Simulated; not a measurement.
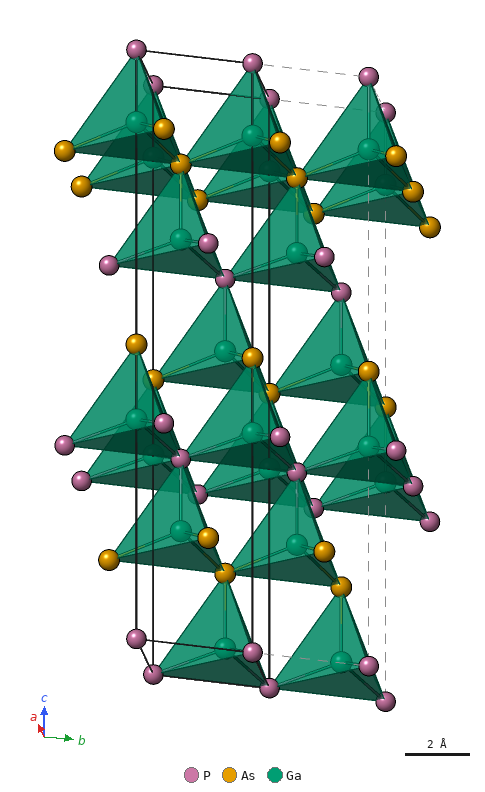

Shown here is a polyhedral view of the crystal, taken from a general direction. The drawing covers 1×2×1 cells, and the solid lines enclose one conventional unit cell. Some neighbours outside the box are added.

Ga₂AsP, space group R3m (No. 160), a = 3.93 Å, b = 3.93 Å, c = 19.26 Å, α = 90.00°, β = 90.00°, γ = 120.00°.

All computed values are from difference of finished runs, DFT, PBE, plane waves, PAW. Settings: plane-wave cutoff 420 eV.

Question: What does the calculation say: metal or gapped?

Answer: A semiconductor at this level, with a gap of 1.00 eV.

The cell started as a structure type filled with these elements by a generator (whether the compound takes this form wasn't checked). Earlier steps of the study may have refined or changed the cell and positions. It went into a calculation with the program.
